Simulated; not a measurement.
## Molecular dynamics of GaH$_{2}$Cl$_{3}$ (part 4 of 5)

The same run, continued: GaH$_{2}$Cl$_{3}$; RKS PBE-D4/def2-SVP. It belongs to a series of runs on one base structure; here: dynamics from the highest image of the converged band.

Geometry of the input (Å):
```
Ga -0.3236  0.3356  -0.2661
H  1.3555  0.0644  -0.3604
Cl -1.4289  -0.4689  -1.9201
Cl -0.8553  2.1707  0.7109
H  1.1264  -0.6923  0.4488
Cl 0.1259  -1.4097  1.3869
```

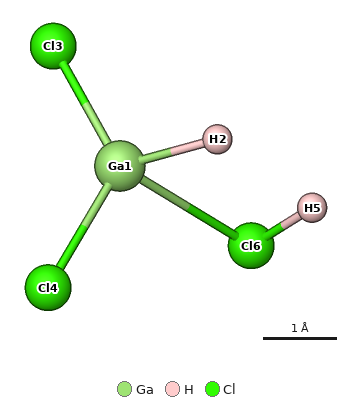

Figure 1. The geometry at step 110 of the log (ball-and-stick view, seen at a tilt; atoms are numbered from 1 in the order of the input).

Trajectory as extended XYZ, continued:
```
6
Properties=species:S:1:pos:R:3:forces:R:3 step=76 time_fs=38.0 energy=-89939.47978 temperature=245.9
Ga   -0.3608    0.3640   -0.2893    1.1430   0.5087  -0.7653
H     1.2405    0.2336   -0.5357   -0.2571   0.0275   0.1117
Cl   -1.4118   -0.5105   -1.9547   -0.4180  -0.0540   0.1233
Cl   -0.8209    2.1990    0.7496   -0.3793  -0.0835   0.1189
H     1.2194   -0.9686    0.8265    0.1511   0.0001  -0.0749
Cl    0.1481   -1.4491    1.4228   -0.2397  -0.3987   0.4862
6
Properties=species:S:1:pos:R:3:forces:R:3 step=78 time_fs=39.0 energy=-89939.48595 temperature=257.9
Ga   -0.3601    0.3657   -0.2920    1.1433   0.5324  -0.7339
H     1.2391    0.2398   -0.5291   -0.2481   0.0239   0.0856
Cl   -1.4128   -0.5118   -1.9550   -0.4185  -0.0531   0.1254
Cl   -0.8217    2.2002    0.7515   -0.3845  -0.1033   0.1066
H     1.2224   -0.9922    0.8424    0.3512   0.0779  -0.1649
Cl    0.1486   -1.4518    1.4258   -0.4433  -0.4776   0.5810
6
Properties=species:S:1:pos:R:3:forces:R:3 step=80 time_fs=40.0 energy=-89939.49291 temperature=271.4
Ga   -0.3593    0.3674   -0.2948    1.1110   0.5533  -0.6927
H     1.2354    0.2463   -0.5217   -0.2050   0.0168   0.0558
Cl   -1.4140   -0.5130   -1.9552   -0.4169  -0.0511   0.1285
Cl   -0.8225    2.2013    0.7535   -0.3890  -0.1233   0.0933
H     1.2286   -1.0151    0.8567    0.4702   0.1210  -0.2147
Cl    0.1489   -1.4547    1.4289   -0.5702  -0.5167   0.6299
6
Properties=species:S:1:pos:R:3:forces:R:3 step=81 time_fs=40.5 energy=-89939.49734 temperature=280.0
Ga   -0.3589    0.3683   -0.2962    1.0832   0.5625  -0.6688
H     1.2327    0.2496   -0.5178   -0.1713   0.0122   0.0398
Cl   -1.4146   -0.5136   -1.9553   -0.4153  -0.0497   0.1303
Cl   -0.8230    2.2019    0.7545   -0.3910  -0.1334   0.0863
H     1.2334   -1.0262    0.8631    0.4828   0.1246  -0.2171
Cl    0.1490   -1.4562    1.4305   -0.5884  -0.5163   0.6295
6
Properties=species:S:1:pos:R:3:forces:R:3 step=83 time_fs=41.5 energy=-89939.50806 temperature=300.7
Ga   -0.3578    0.3702   -0.2991    1.0078   0.5781  -0.6161
H     1.2263    0.2563   -0.5098   -0.0834   0.0011   0.0065
Cl   -1.4159   -0.5149   -1.9555   -0.4106  -0.0460   0.1347
Cl   -0.8240    2.2031    0.7564   -0.3943  -0.1534   0.0716
H     1.2464   -1.0474    0.8744    0.4029   0.0960  -0.1730
Cl    0.1492   -1.4593    1.4338   -0.5224  -0.4758   0.5764
6
Properties=species:S:1:pos:R:3:forces:R:3 step=85 time_fs=42.5 energy=-89939.51904 temperature=321.8
Ga   -0.3567    0.3721   -0.3022    0.9135   0.5907  -0.5597
H     1.2191    0.2629   -0.5016    0.0228  -0.0112  -0.0272
Cl   -1.4173   -0.5162   -1.9556   -0.4042  -0.0413   0.1400
Cl   -0.8251    2.2042    0.7585   -0.3967  -0.1735   0.0562
H     1.2631   -1.0677    0.8841    0.2055   0.0326  -0.0774
Cl    0.1492   -1.4625    1.4374   -0.3409  -0.3972   0.4680
6
Properties=species:S:1:pos:R:3:forces:R:3 step=87 time_fs=43.5 energy=-89939.52710 temperature=337.3
Ga   -0.3554    0.3741   -0.3052    0.8125   0.6009  -0.5038
H     1.2121    0.2695   -0.4938    0.1335  -0.0236  -0.0592
Cl   -1.4189   -0.5174   -1.9557   -0.3963  -0.0358   0.1463
Cl   -0.8264    2.2052    0.7605   -0.3984  -0.1934   0.0404
H     1.2818   -1.0877    0.8930   -0.0494  -0.0416   0.0398
Cl    0.1491   -1.4659    1.4410   -0.1018  -0.3065   0.3365
6
Properties=species:S:1:pos:R:3:forces:R:3 step=88 time_fs=44.0 energy=-89939.52966 temperature=342.3
Ga   -0.3547    0.3751   -0.3068    0.7641   0.6055  -0.4773
H     1.2091    0.2727   -0.4900    0.1852  -0.0294  -0.0738
Cl   -1.4197   -0.5181   -1.9557   -0.3920  -0.0328   0.1498
Cl   -0.8270    2.2057    0.7615   -0.3989  -0.2033   0.0324
H     1.2911   -1.0978    0.8976   -0.1761  -0.0755   0.0960
Cl    0.1490   -1.4675    1.4429    0.0177  -0.2644   0.2729
6
Properties=species:S:1:pos:R:3:forces:R:3 step=90 time_fs=45.0 energy=-89939.53297 temperature=348.8
Ga   -0.3532    0.3773   -0.3100    0.6813   0.6135  -0.4291
H     1.2044    0.2789   -0.4831    0.2711  -0.0396  -0.0994
Cl   -1.4214   -0.5194   -1.9557   -0.3826  -0.0264   0.1575
Cl   -0.8284    2.2067    0.7636   -0.3995  -0.2231   0.0164
H     1.3082   -1.1186    0.9074   -0.3888  -0.1262   0.1872
Cl    0.1489   -1.4710    1.4466    0.2185  -0.1982   0.1675
6
Properties=species:S:1:pos:R:3:forces:R:3 step=92 time_fs=46.0 energy=-89939.53686 temperature=356.5
Ga   -0.3517    0.3795   -0.3132    0.6284   0.6202  -0.3890
H     1.2022    0.2847   -0.4772    0.3214  -0.0472  -0.1186
Cl   -1.4232   -0.5207   -1.9557   -0.3723  -0.0196   0.1660
Cl   -0.8299    2.2076    0.7656   -0.3991  -0.2430   0.0003
H     1.3216   -1.1406    0.9191   -0.5104  -0.1475   0.2357
Cl    0.1488   -1.4745    1.4504    0.3320  -0.1630   0.1055
6
Properties=species:S:1:pos:R:3:forces:R:3 step=94 time_fs=47.0 energy=-89939.54427 temperature=370.8
Ga   -0.3500    0.3818   -0.3165    0.6144   0.6251  -0.3574
H     1.2031    0.2901   -0.4723    0.3271  -0.0518  -0.1307
Cl   -1.4251   -0.5220   -1.9557   -0.3612  -0.0123   0.1755
Cl   -0.8315    2.2084    0.7677   -0.3975  -0.2631  -0.0157
H     1.3302   -1.1640    0.9330   -0.5155  -0.1374   0.2333
Cl    0.1488   -1.4780    1.4543    0.3327  -0.1605   0.0951
6
Properties=species:S:1:pos:R:3:forces:R:3 step=96 time_fs=48.0 energy=-89939.55531 temperature=392.1
Ga   -0.3483    0.3842   -0.3199    0.6411   0.6278  -0.3334
H     1.2071    0.2950   -0.4687    0.2870  -0.0538  -0.1361
Cl   -1.4272   -0.5233   -1.9555   -0.3492  -0.0047   0.1859
Cl   -0.8332    2.2092    0.7697   -0.3945  -0.2835  -0.0319
H     1.3339   -1.1888    0.9491   -0.3986  -0.0998   0.1803
Cl    0.1489   -1.4816    1.4582    0.2142  -0.1860   0.1353
6
Properties=species:S:1:pos:R:3:forces:R:3 step=97 time_fs=48.5 energy=-89939.56138 temperature=403.7
Ga   -0.3474    0.3854   -0.3216    0.6680   0.6280  -0.3236
H     1.2102    0.2972   -0.4674    0.2519  -0.0539  -0.1366
Cl   -1.4282   -0.5240   -1.9555   -0.3428  -0.0007   0.1914
Cl   -0.8341    2.2095    0.7708   -0.3925  -0.2938  -0.0400
H     1.3343   -1.2015    0.9578   -0.2986  -0.0731   0.1373
Cl    0.1490   -1.4834    1.4601    0.1140  -0.2065   0.1715
6
Properties=species:S:1:pos:R:3:forces:R:3 step=99 time_fs=49.5 energy=-89939.57223 temperature=424.6
Ga   -0.3455    0.3879   -0.3250    0.7421   0.6261  -0.3071
H     1.2181    0.3013   -0.4658    0.1591  -0.0527  -0.1340
Cl   -1.4304   -0.5253   -1.9553   -0.3295   0.0076   0.2029
Cl   -0.8360    2.2102    0.7728   -0.3871  -0.3147  -0.0564
H     1.3331   -1.2274    0.9761   -0.0393  -0.0119   0.0296
Cl    0.1492   -1.4871    1.4640   -0.1453  -0.2544   0.2649
6
Properties=species:S:1:pos:R:3:forces:R:3 step=101 time_fs=50.5 energy=-89939.57954 temperature=438.8
Ga   -0.3436    0.3905   -0.3285    0.8316   0.6207  -0.2928
H     1.2274    0.3049   -0.4654    0.0491  -0.0502  -0.1283
Cl   -1.4326   -0.5266   -1.9550   -0.3154   0.0164   0.2151
Cl   -0.8380    2.2107    0.7748   -0.3800  -0.3357  -0.0729
H     1.3316   -1.2535    0.9947    0.2431   0.0460  -0.0834
Cl    0.1493   -1.4908    1.4680   -0.4284  -0.2973   0.3623
6
Properties=species:S:1:pos:R:3:forces:R:3 step=103 time_fs=51.5 energy=-89939.58428 temperature=448.1
Ga   -0.3415    0.3932   -0.3320    0.9217   0.6119  -0.2790
H     1.2372    0.3080   -0.4663   -0.0621  -0.0468  -0.1210
Cl   -1.4349   -0.5279   -1.9547   -0.3009   0.0258   0.2277
Cl   -0.8401    2.2112    0.7768   -0.3715  -0.3565  -0.0895
H     1.3324   -1.2791    1.0126    0.4606   0.0840  -0.1673
Cl    0.1494   -1.4946    1.4721   -0.6479  -0.3183   0.4290
6
Properties=species:S:1:pos:R:3:forces:R:3 step=104 time_fs=52.0 energy=-89939.58678 temperature=453.0
Ga   -0.3404    0.3946   -0.3337    0.9628   0.6064  -0.2719
H     1.2420    0.3094   -0.4672   -0.1138  -0.0449  -0.1172
Cl   -1.4361   -0.5286   -1.9546   -0.2935   0.0306   0.2342
Cl   -0.8412    2.2114    0.7778   -0.3667  -0.3668  -0.0977
H     1.3344   -1.2916    1.0209    0.5179   0.0919  -0.1886
Cl    0.1493   -1.4966    1.4742   -0.7068  -0.3171   0.4413
6
Properties=species:S:1:pos:R:3:forces:R:3 step=106 time_fs=53.0 energy=-89939.59383 temperature=466.6
Ga   -0.3381    0.3974   -0.3373    1.0299   0.5933  -0.2573
H     1.2506    0.3119   -0.4698   -0.2020  -0.0411  -0.1100
Cl   -1.4386   -0.5299   -1.9542   -0.2787   0.0407   0.2474
Cl   -0.8434    2.2117    0.7798   -0.3565  -0.3869  -0.1141
H     1.3420   -1.3160    1.0363    0.4986   0.0852  -0.1811
Cl    0.1491   -1.5005    1.4785   -0.6913  -0.2914   0.4152
6
Properties=species:S:1:pos:R:3:forces:R:3 step=108 time_fs=54.0 energy=-89939.60323 temperature=484.7
Ga   -0.3357    0.4003   -0.3409    1.0704   0.5786  -0.2422
H     1.2572    0.3140   -0.4734   -0.2635  -0.0374  -0.1037
Cl   -1.4411   -0.5311   -1.9537   -0.2642   0.0513   0.2608
Cl   -0.8458    2.2119    0.7817   -0.3456  -0.4061  -0.1301
H     1.3542   -1.3396    1.0499    0.3111   0.0572  -0.1148
Cl    0.1486   -1.5046    1.4829   -0.5082  -0.2437   0.3300
6
Properties=species:S:1:pos:R:3:forces:R:3 step=110 time_fs=55.0 energy=-89939.61216 temperature=501.9
Ga   -0.3331    0.4033   -0.3445    1.0790   0.5634  -0.2272
H     1.2614    0.3157   -0.4780   -0.2933  -0.0345  -0.0985
Cl   -1.4437   -0.5324   -1.9532   -0.2502   0.0623   0.2744
Cl   -0.8482    2.2120    0.7836   -0.3344  -0.4243  -0.1455
H     1.3694   -1.3626    1.0625    0.0227   0.0236  -0.0177
Cl    0.1481   -1.5086    1.4874   -0.2238  -0.1905   0.2145
6
Properties=species:S:1:pos:R:3:forces:R:3 step=112 time_fs=56.0 energy=-89939.61861 temperature=514.4
Ga   -0.3304    0.4064   -0.3482    1.0530   0.5489  -0.2131
H     1.2628    0.3170   -0.4836   -0.2892  -0.0327  -0.0942
Cl   -1.4464   -0.5337   -1.9526   -0.2369   0.0736   0.2884
Cl   -0.8507    2.2120    0.7854   -0.3229  -0.4416  -0.1603
H     1.3849   -1.3854    1.0749   -0.2739  -0.0021   0.0766
Cl    0.1474   -1.5128    1.4919    0.0698  -0.1461   0.1025
6
Properties=species:S:1:pos:R:3:forces:R:3 step=113 time_fs=56.5 energy=-89939.62113 temperature=519.3
Ga   -0.3290    0.4079   -0.3500    1.0271   0.5423  -0.2065
H     1.2624    0.3176   -0.4867   -0.2745  -0.0324  -0.0924
Cl   -1.4477   -0.5343   -1.9522   -0.2305   0.0794   0.2956
Cl   -0.8520    2.2120    0.7864   -0.3172  -0.4499  -0.1674
H     1.3918   -1.3968    1.0813   -0.3992  -0.0097   0.1143
Cl    0.1471   -1.5149    1.4942    0.1943  -0.1295   0.0564
6
Properties=species:S:1:pos:R:3:forces:R:3 step=115 time_fs=57.5 energy=-89939.62652 temperature=529.8
Ga   -0.3261    0.4111   -0.3537    0.9506   0.5304  -0.1944
H     1.2598    0.3185   -0.4937   -0.2214  -0.0330  -0.0893
Cl   -1.4505   -0.5355   -1.9515   -0.2183   0.0910   0.3102
Cl   -0.8547    2.2118    0.7881   -0.3057  -0.4659  -0.1811
H     1.4024   -1.4197    1.0950   -0.5683  -0.0138   0.1606
Cl    0.1465   -1.5191    1.4988    0.3631  -0.1086  -0.0058
6
Properties=species:S:1:pos:R:3:forces:R:3 step=117 time_fs=58.5 energy=-89939.63436 temperature=545.0
Ga   -0.3230    0.4143   -0.3574    0.8451   0.5207  -0.1839
H     1.2550    0.3191   -0.5014   -0.1406  -0.0354  -0.0869
Cl   -1.4533   -0.5367   -1.9507   -0.2067   0.1029   0.3251
Cl   -0.8574    2.2114    0.7899   -0.2940  -0.4813  -0.1942
H     1.4078   -1.4427    1.1102   -0.6030  -0.0054   0.1628
Cl    0.1461   -1.5233    1.5034    0.3992  -0.1014  -0.0229
6
Properties=species:S:1:pos:R:3:forces:R:3 step=119 time_fs=59.5 energy=-89939.64473 temperature=565.0
Ga   -0.3198    0.4177   -0.3612    0.7180   0.5126  -0.1748
H     1.2489    0.3194   -0.5100   -0.0395  -0.0393  -0.0848
Cl   -1.4562   -0.5379   -1.9498   -0.1955   0.1149   0.3404
Cl   -0.8602    2.2110    0.7916   -0.2818  -0.4960  -0.2066
H     1.4074   -1.4658    1.1270   -0.4951   0.0103   0.1218
Cl    0.1457   -1.5276    1.5079    0.2940  -0.1025   0.0040
6
Properties=species:S:1:pos:R:3:forces:R:3 step=120 time_fs=60.0 energy=-89939.65009 temperature=575.3
Ga   -0.3182    0.4193   -0.3631    0.6498   0.5088  -0.1708
H     1.2457    0.3193   -0.5146    0.0153  -0.0415  -0.0838
Cl   -1.4577   -0.5385   -1.9493   -0.1899   0.1210   0.3481
Cl   -0.8616    2.2107    0.7924   -0.2756  -0.5032  -0.2127
H     1.4054   -1.4773    1.1359   -0.3921   0.0190   0.0875
Cl    0.1455   -1.5297    1.5102    0.1925  -0.1041   0.0315
6
Properties=species:S:1:pos:R:3:forces:R:3 step=122 time_fs=61.0 energy=-89939.65892 temperature=592.3
Ga   -0.3149    0.4228   -0.3669    0.5124   0.5011  -0.1636
H     1.2395    0.3190   -0.5244    0.1249  -0.0461  -0.0813
Cl   -1.4606   -0.5396   -1.9483   -0.1787   0.1332   0.3637
Cl   -0.8646    2.2101    0.7940   -0.2624  -0.5171  -0.2245
H     1.3988   -1.5001    1.1541   -0.1126   0.0341   0.0005
Cl    0.1452   -1.5340    1.5148   -0.0836  -0.1052   0.1052
6
Properties=species:S:1:pos:R:3:forces:R:3 step=124 time_fs=62.0 energy=-89939.66354 temperature=601.2
Ga   -0.3115    0.4263   -0.3707    0.3869   0.4915  -0.1581
H     1.2344    0.3182   -0.5350    0.2216  -0.0497  -0.0775
Cl   -1.4636   -0.5407   -1.9471   -0.1671   0.1455   0.3791
Cl   -0.8676    2.2093    0.7955   -0.2484  -0.5304  -0.2360
H     1.3911   -1.5226    1.1723    0.2053   0.0422  -0.0926
Cl    0.1449   -1.5383    1.5194   -0.3982  -0.0992   0.1851
6
Properties=species:S:1:pos:R:3:forces:R:3 step=126 time_fs=63.0 energy=-89939.66540 temperature=605.0
Ga   -0.3080    0.4298   -0.3745    0.2884   0.4783  -0.1549
H     1.2315    0.3170   -0.5464    0.2901  -0.0507  -0.0713
Cl   -1.4667   -0.5417   -1.9459   -0.1551   0.1579   0.3941
Cl   -0.8706    2.2083    0.7970   -0.2333  -0.5428  -0.2471
H     1.3854   -1.5447    1.1897    0.4652   0.0419  -0.1648
Cl    0.1445   -1.5427    1.5240   -0.6554  -0.0845   0.2440
6
Properties=species:S:1:pos:R:3:forces:R:3 step=127 time_fs=63.5 energy=-89939.66663 temperature=607.4
Ga   -0.3063    0.4316   -0.3764    0.2533   0.4697  -0.1544
H     1.2310    0.3162   -0.5523    0.3099  -0.0498  -0.0670
Cl   -1.4682   -0.5422   -1.9452   -0.1488   0.1641   0.4014
Cl   -0.8722    2.2078    0.7977   -0.2254  -0.5486  -0.2526
H     1.3841   -1.5557    1.1978    0.5426   0.0395  -0.1854
Cl    0.1442   -1.5449    1.5264   -0.7316  -0.0749   0.2579
6
Properties=species:S:1:pos:R:3:forces:R:3 step=129 time_fs=64.5 energy=-89939.67195 temperature=617.7
Ga   -0.3028    0.4353   -0.3803    0.2156   0.4481  -0.1563
H     1.2323    0.3142   -0.5646    0.3160  -0.0445  -0.0551
Cl   -1.4713   -0.5432   -1.9438   -0.1357   0.1765   0.4156
Cl   -0.8754    2.2066    0.7991   -0.2090  -0.5594  -0.2632
H     1.3854   -1.5772    1.2127    0.5534   0.0349  -0.1876
Cl    0.1436   -1.5493    1.5311   -0.7403  -0.0556   0.2467
6
Properties=species:S:1:pos:R:3:forces:R:3 step=131 time_fs=65.5 energy=-89939.68078 temperature=634.7
Ga   -0.2992    0.4390   -0.3842    0.2217   0.4202  -0.1627
H     1.2366    0.3119   -0.5774    0.2772  -0.0344  -0.0385
Cl   -1.4745   -0.5441   -1.9423   -0.1218   0.1889   0.4291
Cl   -0.8786    2.2053    0.8004   -0.1918  -0.5688  -0.2734
H     1.3919   -1.5984    1.2258    0.3765   0.0369  -0.1431
Cl    0.1427   -1.5537    1.5360   -0.5619  -0.0427   0.1886
6
Properties=species:S:1:pos:R:3:forces:R:3 step=133 time_fs=66.5 energy=-89939.68939 temperature=651.2
Ga   -0.2957    0.4428   -0.3881    0.2648   0.3866  -0.1736
H     1.2435    0.3091   -0.5906    0.2003  -0.0201  -0.0173
Cl   -1.4777   -0.5450   -1.9407   -0.1072   0.2012   0.4419
Cl   -0.8819    2.2039    0.8016   -0.1742  -0.5767  -0.2830
H     1.4019   -1.6192    1.2376    0.0804   0.0490  -0.0725
Cl    0.1416   -1.5581    1.5408   -0.2641  -0.0401   0.1045
6
Properties=species:S:1:pos:R:3:forces:R:3 step=135 time_fs=67.5 energy=-89939.69427 temperature=660.7
Ga   -0.2921    0.4466   -0.3921    0.3320   0.3491  -0.1886
H     1.2524    0.3062   -0.6040    0.0984  -0.0027   0.0075
Cl   -1.4809   -0.5458   -1.9389   -0.0919   0.2135   0.4541
Cl   -0.8852    2.2022    0.8028   -0.1566  -0.5831  -0.2919
H     1.4127   -1.6396    1.2487   -0.2343   0.0693  -0.0014
Cl    0.1405   -1.5625    1.5457    0.0523  -0.0461   0.0203
6
Properties=species:S:1:pos:R:3:forces:R:3 step=136 time_fs=68.0 energy=-89939.69522 temperature=662.5
Ga   -0.2903    0.4486   -0.3940    0.3698   0.3294  -0.1972
H     1.2572    0.3048   -0.6107    0.0429   0.0067   0.0207
Cl   -1.4825   -0.5462   -1.9380   -0.0840   0.2196   0.4600
Cl   -0.8869    2.2014    0.8033   -0.1478  -0.5857  -0.2960
H     1.4175   -1.6496    1.2542   -0.3698   0.0806   0.0276
Cl    0.1400   -1.5647    1.5482    0.1889  -0.0506  -0.0151
6
Properties=species:S:1:pos:R:3:forces:R:3 step=138 time_fs=69.0 energy=-89939.69585 temperature=663.9
Ga   -0.2866    0.4525   -0.3980    0.4441   0.2898  -0.2158
H     1.2671    0.3019   -0.6238   -0.0672   0.0255   0.0474
Cl   -1.4857   -0.5470   -1.9360   -0.0680   0.2316   0.4715
Cl   -0.8902    2.1995    0.8043   -0.1306  -0.5899  -0.3036
H     1.4240   -1.6688    1.2655   -0.5574   0.1010   0.0649
Cl    0.1389   -1.5692    1.5531    0.3791  -0.0580  -0.0644
6
Properties=species:S:1:pos:R:3:forces:R:3 step=140 time_fs=70.0 energy=-89939.69761 temperature=667.3
Ga   -0.2829    0.4564   -0.4020    0.5053   0.2516  -0.2347
H     1.2763    0.2993   -0.6366   -0.1645   0.0430   0.0730
Cl   -1.4890   -0.5476   -1.9340   -0.0518   0.2434   0.4826
Cl   -0.8936    2.1975    0.8053   -0.1141  -0.5926  -0.3104
H     1.4253   -1.6872    1.2773   -0.6056   0.1126   0.0701
Cl    0.1379   -1.5736    1.5580    0.4305  -0.0580  -0.0806
6
Properties=species:S:1:pos:R:3:forces:R:3 step=142 time_fs=71.0 energy=-89939.70210 temperature=676.0
Ga   -0.2790    0.4604   -0.4060    0.5429   0.2163  -0.2519
H     1.2839    0.2971   -0.6486   -0.2378   0.0579   0.0952
Cl   -1.4923   -0.5483   -1.9318   -0.0355   0.2550   0.4933
Cl   -0.8971    2.1953    0.8062   -0.0985  -0.5940  -0.3162
H     1.4209   -1.7044    1.2898   -0.5052   0.1100   0.0438
Cl    0.1371   -1.5781    1.5628    0.3341  -0.0453  -0.0642
6
Properties=species:S:1:pos:R:3:forces:R:3 step=143 time_fs=71.5 energy=-89939.70502 temperature=681.6
Ga   -0.2771    0.4624   -0.4081    0.5504   0.2001  -0.2593
H     1.2869    0.2961   -0.6542   -0.2631   0.0640   0.1046
Cl   -1.4939   -0.5485   -1.9306   -0.0274   0.2607   0.4984
Cl   -0.8988    2.1941    0.8066   -0.0910  -0.5942  -0.3188
H     1.4168   -1.7127    1.2962   -0.4035   0.1025   0.0204
Cl    0.1367   -1.5803    1.5653    0.2346  -0.0332  -0.0453
```

Run time: the PBE-D4/def2-SVP dynamics run behind this (6 atoms in its input) needed 5.7 min of wall time on 2 threads of Arm Neoverse V1, with a peak memory of 0.14 GiB. Launch command: `dft run input.yaml --threads 2 --pin off --max-ram 3072MiB --backend cpu --events-out ev --progress --plain --runs-dir out`. The host was shared, and the program was a development build.
